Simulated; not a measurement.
# What YBiS3 (model cell, started as cubic perovskite with Y in the octahedra) distorts into, part 2 of 3

Wanted: the energy along a soft mode of YBiS3 (model cell, started as cubic perovskite with Y in the octahedra) and the structure at the end.

DFT PBEsol, scalar-relativistic, plane waves, PAW; PAW set soft_1.

So far, highest frequency on the path or at a solved wavevector (cm⁻¹): step 2 (response at finite wavevector) 434. Also lowest frequency on the path (cm⁻¹): step 2 -242.

The structure was built from a prototype and need not be the compound's stable phase.

**4. The mode frozen in, largest atomic shift 0.6 Å**

The atoms are moved along the unstable eigenvector, the largest shift by 0.6 Å, with the cell fixed.

Input file input.yaml:

```yaml
crystal:
  lattice:
    - [5.100470251, 5.100470251, 0.0]
    - [5.100470251, 0.0, 5.100470251]
    - [5.100470251, 0.0, -5.100470251]
  atoms:
    - { symbol: Bi, position: [0.0, 0.0, 0.0] }
    - { symbol: Bi, position: [0.0, 0.5, 0.5] }
    - { symbol: "Y", position: [0.5, 0.25, 0.75] }
    - { symbol: "Y", position: [0.5, 0.75, 0.25] }
    - { symbol: S, position: [0.5831813633, 0.0, 0.0] }
    - { symbol: S, position: [0.4168186367, 0.5, 0.5] }
    - { symbol: S, position: [0.0, 0.4168186367, 0.0] }
    - { symbol: S, position: [0.0, 0.0831813633, 0.5] }
    - { symbol: S, position: [0.5831813633, -0.0831813633, 0.5] }
    - { symbol: S, position: [0.4168186367, 0.5831813633, 0.0] }
kpoints:
  mp_grid: { grid: [8, 8, 8] }
hamiltonian:
  xc: pbesol
  pseudopotentials: { kind: paw, paw: { folder: soft_1 }, xc_functional: pbe }
scf:
  occupations: { method: methfessel_paxton, width: 0.2 }
output:
  forces: true
  stress: true
  eigenvalues: true
```

Run with:

```
> dft run input.yaml --threads 8 --pin off --max-ram 16384MiB --backend cpu --events-out ev --progress --plain --runs-dir out
```

Numbers of over 12 decimals in the logs are rounded to 6 here.

The log of the run:

```text
[...]
Crystal: 10 atoms, lattice volume = 265.375 Å³
Basis set: ecut = 420 eV, 5065 PW (Γ), exchange–correlation on 100×100×100 points (8 copies of the dense FFT grid, shifted against one another)
Bands: 54, of which v1, the nominal top of the filled ones, is band 44 counted from 1 (43 counted from 0)
Symmetry: 12 space group operations
[...]
k-points: 65 of 512
[...]
k-point 0: bands = [... 40 lower, 6.1182, 6.1182, 6.1580, 6.2918, 7.8601, 8.4094, 8.6565, 8.6565, ... 5 higher]
  k-point 1: bands = [... 40 lower, 6.0656, 6.1318, 6.1318, 6.2027, 7.6032, 8.1564, 8.6802, 8.6802, ... 5 higher]
  k-point 2: bands = [... 40 lower, 5.7754, 6.0719, 6.0719, 6.0760, 7.0620, 7.5901, 8.6781, 8.6781, ... 5 higher]
  k-point 64: bands = [... 40 lower, 5.3014, 5.6360, 5.7028, 6.0128, 7.0864, 7.4511, 8.1639, 8.2186, ... 5 higher]
[key lines of the parts left out:]
SCF converged after 9 iterations
Free energy (F): -37397.305727 eV
Fermi energy:    6.397790 eV
P = ⅓ Tr σ = -2.8169 GPa (-28.169 kbar)
```

Run time: 2.8 s. Hardware: 8 threads of AMD EPYC 9B45 (Zen 5), shared host; peak memory 1.4 GiB; 20 s of CPU time.

Numbers from this step:

| Property | Result |
| --- | --- |
| pressure | -2.817 GPa |
| gap on the k-mesh | 0.2786 eV |
| energy from the undistorted cell | -374.3 meV/atom |

The energy, extrapolated to zero smearing, is -374.33 meV/atom against the undistorted cell.

The run ends at a pressure of -2.82 GPa, with forces up to 1.3 eV/Å.

**5. Energy along the mode, all amplitudes (two of the runs are shown above)**

An imaginary frequency means negative curvature, so the energy should fall and then rise again as anharmonic terms take over.

This step gave:

```yaml
depth_at_the_lowest_point_sampled: 374.3 meV/atom
largest_atomic_shift_at_that_point: 0.6 Å
```

The energy from the parent by largest atomic shift:

```
largest atomic shift (Å)  energy from the parent (meV/atom)
                   0.000                                  0
                   0.040                              -2.98
                   0.080                              -11.6
                   0.140                              -33.4
                   0.220                              -76.7
                   0.320                               -147
                   0.450                               -253
                   0.600                               -374
```

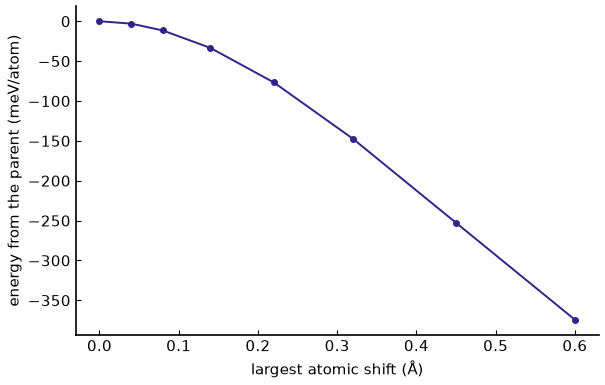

Energy from the parent against largest atomic shift.

Displacement at unit largest shift by atom:

```
atom   x (Å)   y (Å)   z (Å)   size
 Bi1   0.000   0.000   0.000  0.000
 Bi2   0.000   0.000   0.000  0.000
  Y3   0.000   0.000   0.000  0.000
  Y4   0.000   0.000   0.000  0.000
  S5   0.707   0.707   0.000  1.000
  S6  -0.707  -0.707   0.000  1.000
  S7  -0.707   0.000  -0.707  1.000
  S8   0.707   0.000   0.707  1.000
  S9   0.000   0.707  -0.707  1.000
 S10   0.000  -0.707   0.707  1.000
```

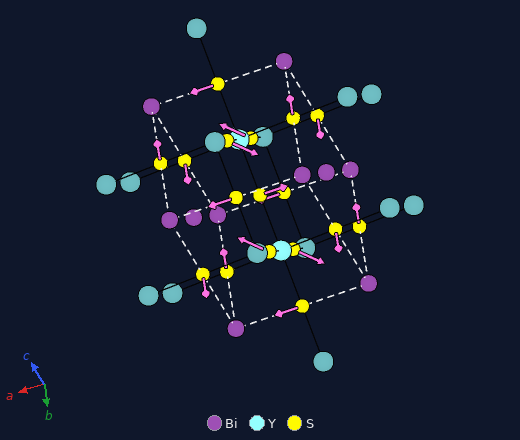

Displacement at unit largest shift as arrows, the longest 1.000 Å. Some periodic images of atoms are drawn too.

The lowest of the steps tried is the last one, at 0.6 Å, 374 meV/atom below the parent; the bottom of the well need not coincide with a step.

**6. Relaxing from the distorted cell**

Starting from the lowest point found, all atoms and the cell are let go, so that strain and other modes of the same symmetry can join in.

Edit input.yaml of step 4 so:

```diff
@@ -27 +27,6 @@
   eigenvalues: true
+relax:
+  adjacent_minimum: "off"
+  f_tol: 0.002
+  max_steps: 120
+  cell: { stress_tol: 0.03 }
```

The log of the run:

```text
[...]
Crystal: 10 atoms, lattice volume = 265.375 Å³
Basis set: ecut = 420 eV, 5065 PW (Γ), exchange–correlation on 100×100×100 points (8 copies of the dense FFT grid, shifted against one another)
Bands: 54, of which v1, the nominal top of the filled ones, is band 44 counted from 1 (43 counted from 0)
Symmetry: 12 space group operations
[...]
k-points: 65 of 512
[...]
SCF iter   1: F=—  HF=-37403.282133 eV  |F-HF|=—  |Δ(HF+E_count)|=         —  Δρ=4.32e-2  dr2=1.95e1  ethr=3.10e-3  ⟨swp⟩=6.0  Hψ=13067  notcnv=0
[...]
SCF iter   9: F=-37397.305727 eV  HF=-37397.305727 eV  |F-HF|=2.87e-8  |Δ(HF+E_count)|=   1.19e-8  S|Δr|=    0.00e0  Δρ=2.47e-6  dr2=4.42e-8  ethr=1.14e-10  ⟨swp⟩=14.4  Hψ=19053  notcnv=0
SCF 1 converged in 9 iterations: F = -37397.305727 eV  dr2 = 4.42e-8
[...]
relax step   1: F+E_penalty+E_count = -37397.30572660 eV  Δ(F+E_penalty+E_count) = +0.000e0 eV  max|allowed force component| = 8.927e-1 eV/Å  Δτ_max = 0.0000 Å  P = -2.817 GPa  Ω = 265.375 Å³  (9 SCF iters, dr2 threshold 1.00e-7 eV, accepted)
Crystal: 10 atoms, lattice volume = 254.884 Å³
Basis set: ecut = 420 eV, 4999 PW (Γ), exchange–correlation on 100×100×100 points (8 copies of the dense FFT grid, shifted against one another)
[...]
SCF iter   6: F=-37398.595419 eV  HF=-37398.595419 eV  |F-HF|=3.09e-9  |Δ(HF+E_count)|=   1.81e-6  S|Δr|=    0.00e0  Δρ=1.34e-5  dr2=5.47e-7  ethr=1.14e-9  ⟨swp⟩=8.7  Hψ=16130  notcnv=0
SCF 2 converged in 6 iterations: F = -37398.595419 eV  dr2 = 5.47e-7
relax step   2: F+E_penalty+E_count = -37398.59541879 eV  Δ(F+E_penalty+E_count) = -1.290e0 eV  max|allowed force component| = 4.306e-1 eV/Å  Δτ_max = 0.1950 Å  P = -0.616 GPa  Ω = 254.884 Å³  energy of the carried Pulay correction = +7.831e-4 eV  (6 SCF iters, dr2 threshold 1.00e-6 eV, accepted)
Crystal: 10 atoms, lattice volume = 254.723 Å³
Basis set: ecut = 420 eV, 4963 PW (Γ), exchange–correlation on 100×100×100 points (8 copies of the dense FFT grid, shifted against one another)
[...]
SCF iter   7: F=-37398.636076 eV  HF=-37398.636076 eV  |F-HF|=3.96e-8  |Δ(HF+E_count)|=   3.66e-7  S|Δr|=    0.00e0  Δρ=7.05e-6  dr2=1.54e-7  ethr=1.14e-9  ⟨swp⟩=9.4  Hψ=15354  notcnv=0
SCF 3 converged in 7 iterations: F = -37398.636076 eV  dr2 = 1.54e-7
[...]
relax step   3: F+E_penalty+E_count = -37398.63607584 eV  Δ(F+E_penalty+E_count) = -4.066e-2 eV  max|allowed force component| = 5.059e-1 eV/Å  Δτ_max = 0.1948 Å  P = +0.018 GPa  Ω = 254.723 Å³  energy of the carried Pulay correction = +7.954e-4 eV  (7 SCF iters, dr2 threshold 1.00e-6 eV, accepted)
[...]
relax step   4: F+E_penalty+E_count = -37398.82583800 eV  Δ(F+E_penalty+E_count) = -1.898e-1 eV  max|allowed force component| = 6.211e-3 eV/Å  Δτ_max = 0.0839 Å  P = +0.142 GPa  Ω = 249.462 Å³  energy of the carried Pulay correction = +1.200e-3 eV  (6 SCF iters, dr2 threshold 1.00e-6 eV, accepted)
[...]
relax step   5: F+E_penalty+E_count = -37398.82590489 eV  Δ(F+E_penalty+E_count) = -6.688e-5 eV  max|allowed force component| = 8.232e-3 eV/Å  Δτ_max = 0.0012 Å  P = +0.095 GPa  Ω = 249.846 Å³  energy of the carried Pulay correction = +1.171e-3 eV  (5 SCF iters, dr2 threshold 5.03e-8 eV, accepted)
[...]
relax step   6: F+E_penalty+E_count = -37398.82607827 eV  Δ(F+E_penalty+E_count) = -1.734e-4 eV  max|allowed force component| = 5.116e-4 eV/Å  Δτ_max = 0.0025 Å  P = -0.036 GPa  Ω = 250.206 Å³  energy of the carried Pulay correction = +1.143e-3 eV  (5 SCF iters, dr2 threshold 3.50e-8 eV, accepted)
[...]
relax step   7: F+E_penalty+E_count = -37398.82610223 eV  Δ(F+E_penalty+E_count) = -2.396e-5 eV  max|allowed force component| = 5.093e-4 eV/Å  Δτ_max = 0.0002 Å  P = -0.000 GPa  Ω = 250.107 Å³  energy of the carried Pulay correction = +1.150e-3 eV  (4 SCF iters, dr2 threshold 5.23e-9 eV, accepted)
Basis set: ecut = 420 eV, 4885 PW (Γ), exchange–correlation on 100×100×96 points (8 copies of the dense FFT grid, shifted against one another)
[...]
SCF iter   5: F=-37398.825073 eV  HF=-37398.825073 eV  |F-HF|=7.28e-12  |Δ(HF+E_count)|=  5.09e-11  S|Δr|=    0.00e0  Δρ=8.60e-8  dr2=1.99e-11  ethr=1.00e-12  ⟨swp⟩=7.9  Hψ=15253  notcnv=0
SCF 8 converged in 5 iterations: F = -37398.825073 eV  dr2 = 1.99e-11
relax step   8: F+E_penalty+E_count = -37398.82507341 eV  Δ(F+E_penalty+E_count) = +1.029e-3 eV  max|allowed force component| = 4.990e-4 eV/Å  Δτ_max = 0.0000 Å  P = -0.001 GPa  Ω = 250.107 Å³  stress off target by 2.17e-3 GPa  SCF on the basis re-selected at this cell (its energy is not comparable with the rows above)  (5 SCF iters)
basis re-selected at this cell: Δ(F+E_penalty+E_count) = +1.029e-3 eV, ΔP = -0.001 GPa vs the last step (what re-selecting the basis moved, of the pressure what is left beyond the Pulay correction that the steps carried, after the strain that the cell walked since its last selection, with what the two solves' SCF thresholds leave and, on support functions, any second-order correction that the steps lacked; it is no measure of the basis error at this ecutwfc). The dense FFT grid was sized anew with the basis: this SCF ran on 50×50×48 points, the steps before it on 50×50×50, so part of this shift can come from that change (see relax.cell in the input reference). [rest of the remark cut]
SCF converged after 5 iterations
[...]
Free energy (F): -37398.825073 eV
[...]
Internal energy: -37398.831983 eV  (E = F + TS)
E sigma→0 (E₀):  -37398.826801 eV
Entropy (-TS):   0.006909 eV (0.691 meV/atom)
Fermi energy:    7.447661 eV
[...]
--- Forces (eV/Å), atoms counted from 1 ---
  atom   1  Bi     0.00000000    -0.00000000     0.00000000
  atom   2  Bi    -0.00000000     0.00000000    -0.00000000
  atom   3  Y      0.00000000    -0.00000000     0.00000000
  atom   4  Y      0.00000000     0.00000000    -0.00000000
  atom   5  S      0.00049898     0.00049898    -0.00000000
  atom   6  S     -0.00049898    -0.00049898     0.00000000
  atom   7  S     -0.00049898    -0.00000000    -0.00049898
  atom   8  S      0.00049898     0.00000000     0.00049898
  atom   9  S      0.00000000     0.00049898    -0.00049898
  atom  10  S     -0.00000000    -0.00049898     0.00049898
  max |Σ_I F_I| component: 1.28e-17 eV/Å
--- Stress (GPa, compression-positive) ---
       -0.001284       0.000441       0.000441
        0.000441      -0.001284      -0.000441
        0.000441      -0.000441      -0.001284
  P = ⅓ Tr σ = -0.0013 GPa (-0.013 kbar)
--- Band table (eV; the first three rows and the last of 65) ---
  k-point 0: bands = [... 40 lower, 6.6211, 6.7483, 6.7640, 7.3427, 8.4439, 9.8406, 9.8854, 9.8854, ... 6 higher]
  k-point 1: bands = [... 40 lower, 6.6499, 6.6836, 6.7769, 7.2086, 8.2239, 9.5230, 9.9469, 9.9469, ... 6 higher]
  k-point 2: bands = [... 40 lower, 6.6317, 6.6317, 6.8036, 6.9697, 7.8251, 8.8299, 10.0225, 10.0225, ... 6 higher]
  k-point 64: bands = [... 40 lower, 6.2408, 6.3418, 6.4219, 6.9093, 8.0115, 8.4886, 9.6282, 9.8202, ... 6 higher]
--- Relaxed structure (7 steps of the walk, 7 accepted, 1 SCFs on fresh bases) ---
  F+E_penalty+E_count = -37398.82507341 eV   max|allowed force component| = 4.990e-4 eV/Å   (the final SCF, on the basis selected at the relaxed cell)
  cell:  # Å, volume = 250.1074 Å³
    - [5.099833, 5.099833, 2.7755575615628914e-17]
    - [5.099833, 2.7755575615628914e-17, 5.099833]
    - [4.905427, 0.194406, -4.905427]
  atoms:
    - { symbol: Bi, position: [0, -5.377997246137328e-19, 0] }
    - { symbol: Bi, position: [-2.168404344971009e-18, 0.500000, 0.500000] }
    - { symbol: Y, position: [0.500000, 0.25, 0.750000] }
    - { symbol: Y, position: [0.500000, 0.750000, 0.250000] }
    - { symbol: S, position: [0.625729, -4.396881361325215e-19, 4.759765993312204e-19] }
    - { symbol: S, position: [0.374271, 0.5, 0.500000] }
    - { symbol: S, position: [8.673617379884035e-19, 0.374271, 0.0] }
    - { symbol: S, position: [-3.469446951953614e-18, 0.125729, 0.500000] }
    - { symbol: S, position: [0.625729, -0.125729, 0.5] }
    - { symbol: S, position: [0.374271, 0.625729, 5.551115123125783e-17] }
```

It took 20 s on 8 threads; peak memory 1.5 GiB; 2.5 min of CPU time.

Step by step:

```
step  energy less that of the first step (eV)  largest force component (eV/Å)  pressure (GPa)  volume (Å³)
   1                                   0.0000                          0.8927           -2.82       265.38
   2                                  -1.2897                          0.4306           -0.62       254.88
   3                                  -1.3303                          0.5059            0.02       254.72
   4                                  -1.5201                          0.0062            0.14       249.46
   5                                  -1.5202                          0.0082            0.09       249.85
   6                                  -1.5204                          0.0005           -0.04       250.21
   7                                  -1.5204                          0.0005            0.00       250.11
  8*                                  -1.5193                          0.0005            0.00       250.11
```

Relaxation steps marked * repeat the geometry before them on a plane-wave basis chosen anew for their cell, so energy and pressure can jump there.

The run keeps the 12 symmetry operations that it works with, so distortions that break them were not tested.

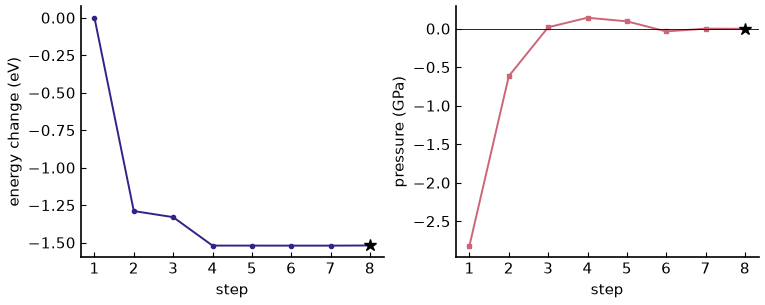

Energy and pressure along the relaxation. Stars mark steps on a basis chosen anew.

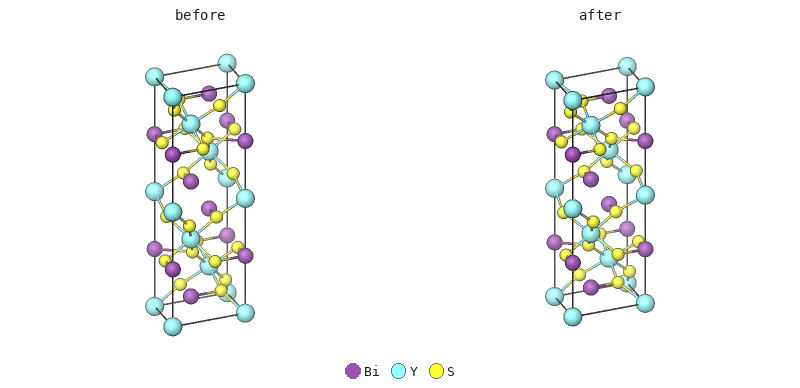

Before and after, at one scale. Bonds to atoms that aren't drawn are left out.

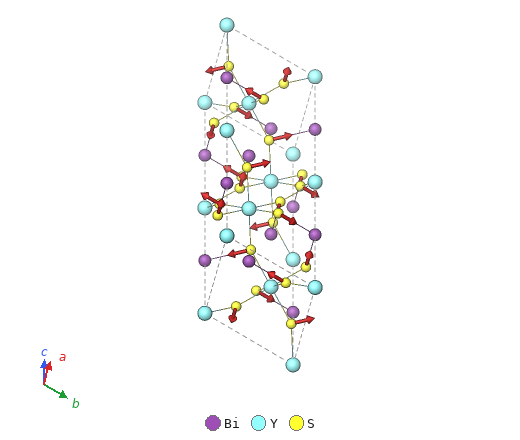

Displacements in the relaxation, exaggerated, measured against the changing cell; the longest in the cell stands for 0.31 Å. Bonds to atoms that aren't drawn are left out. Some periodic images of atoms are drawn too.

```
conventional cell, symmetrised  before   after  change
                         a (Å)   7.213   7.212  -0.0 %
                         b (Å)   7.213   7.212  -0.0 %
                         c (Å)  17.669  16.656  -5.7 %
              volume (Å³/atom)   26.54   25.01  -5.8 %
```

The atoms that moved most (Å, as changes of fractional coordinates times the final cell):

```
atom      dx      dy      dz  length
  S9   0.000   0.217  -0.217   0.307
  S5   0.217   0.217   0.000   0.307
  S8   0.217   0.000   0.217   0.307
 S10   0.000  -0.217   0.217   0.307
  S7  -0.217   0.000  -0.217   0.307
  S6  -0.217  -0.217   0.000   0.307
```

Final coordinates:

```
Bi Y S
1.0
     5.09983    5.09983    0.00000
     5.09983    0.00000    5.09983
     4.90543    0.19441   -4.90543
Bi Y S
2 2 6
Direct
  0.00000 0.00000 0.00000
  0.00000 0.50000 0.50000
  0.50000 0.25000 0.75000
  0.50000 0.75000 0.25000
  0.62573 0.00000 0.00000
  0.37427 0.50000 0.50000
  0.00000 0.37427 0.00000
  0.00000 0.12573 0.50000
  0.62573 0.87427 0.50000
  0.37427 0.62573 0.00000
```

This step gave:

- pressure: -0.001284 GPa
- volume per atom: 25.01 Å³
- gap on the k-mesh: 0.2906 eV

The distorted start has space group R-3c; the relaxation ends in R-3c.

**7. The new phase in its own primitive cell**

The relaxed structure is symmetrised, reduced to its primitive cell and relaxed tightly, as its phonons need.

Input file input.yaml:

```yaml
crystal:
  lattice:
    - [3.6061262649, 2.0819979698, 5.5520590504]
    - [-3.6061262649, 2.0819979698, 5.5520590504]
    - [0.0, -4.1639959396, 5.5520590504]
  atoms:
    - { symbol: Bi, position: [0.75, 0.75, 0.75] }
    - { symbol: Bi, position: [0.25, 0.25, 0.25] }
    - { symbol: "Y", position: [0.5, 0.5, 0.5] }
    - { symbol: "Y", position: [0.0, 0.0, 0.0] }
    - { symbol: S, position: [0.3757286618, 0.75, 0.1242713382] }
    - { symbol: S, position: [0.6242713382, 0.25, 0.8757286618] }
    - { symbol: S, position: [0.1242713382, 0.3757286618, 0.75] }
    - { symbol: S, position: [0.8757286618, 0.6242713382, 0.25] }
    - { symbol: S, position: [0.25, 0.8757286618, 0.6242713382] }
    - { symbol: S, position: [0.75, 0.1242713382, 0.3757286618] }
kpoints:
  mp_grid: { grid: [6, 6, 6] }
hamiltonian:
  xc: pbesol
  pseudopotentials: { kind: paw, paw: { folder: soft_1 }, xc_functional: pbe }
scf:
  occupations: { method: fixed }
output:
  forces: true
  stress: true
  eigenvalues: true
relax:
  adjacent_minimum: "off"
  f_tol: 0.001
  max_steps: 60
  cell: { stress_tol: 0.01 }
```

The log of the run:

```text
[...]
Crystal: 10 atoms, lattice volume = 250.107 Å³
Basis set: ecut = 420 eV, 4885 PW (Γ), exchange–correlation on 96×96×96 points (8 copies of the dense FFT grid, shifted against one another)
Bands: 54, of which v1, the nominal top of the filled ones, is band 44 counted from 1 (43 counted from 0)
Symmetry: 12 space group operations
[...]
k-points: 32 of 216
[...]
- { symbol: Y, position: [0.500000, 0.500000, 0.500000] }
    - { symbol: Y, position: [0.0, 0.0, 0.0] }
    - { symbol: S, position: [0.3757286618, 0.75, 0.124271] }
    - { symbol: S, position: [0.624271, 0.250000, 0.875729] }
    - { symbol: S, position: [0.124271, 0.375729, 0.750000] }
    - { symbol: S, position: [0.875729, 0.6242713382, 0.250000] }
    - { symbol: S, position: [0.250000, 0.875729, 0.624271] }
    - { symbol: S, position: [0.75, 0.124271, 0.375729] }
[key lines of the parts left out:]
SCF converged after 6 iterations
Free energy (F): -37398.826375 eV
Fermi energy:    7.341715 eV
P = ⅓ Tr σ = -0.0008 GPa (-0.008 kbar)
```

The job ended after 2.9 s (8 threads; peak memory 1.2 GiB; 20 s of CPU time).

Little changed from the start: no atom moved by 0.005 Å and no cell edge by 0.1 %.

Numbers from this step:

* pressure: -8.13e-4 GPa
* gap on the k-mesh: 0.2929 eV
* direct gap on mesh: 0.7082 eV

The largest force component left is 0.96 meV/Å and the pressure is -0.001 GPa, within the tolerances set. The cell now holds 25.01 Å³/atom.

(Continued in part 3 of 3.)

[Logs are printed without paths, hosts, clocks, repeated set-up lines and the standing remarks that a program may print on its own settings, such as how far it seeks lower states.]

[Hosts, paths, dates, database ids (printed as entryN), source tags and the programs' standing remarks are cut or masked in the printed files.]
